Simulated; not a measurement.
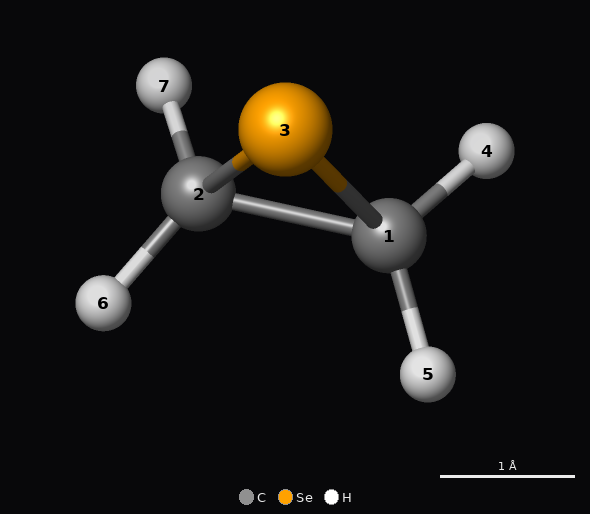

Figure made from data computed with an electronic-structure code.

The view is orthographic, and the bar gives the scale. Geometry: moved along internal coordinates away from the minimum.

Reconstruct the coordinates (Å) as seen: x to the right, y up, z towards the viewer, origin at the mean of the atomic positions.

```xyz
7
C2H4Se
C    0.71  -0.19  -0.02
C   -0.71   0.12  -0.19
Se  -0.06   0.60   1.60
H    1.44   0.44  -0.51
H    1.00  -1.23   0.09
H   -1.42  -0.69  -0.19
H   -0.97   0.93  -0.77
```

The run behind this (7 atoms in its input) needed 2.3 s of wall time on 2 threads (processor not recorded). The program was a development build.
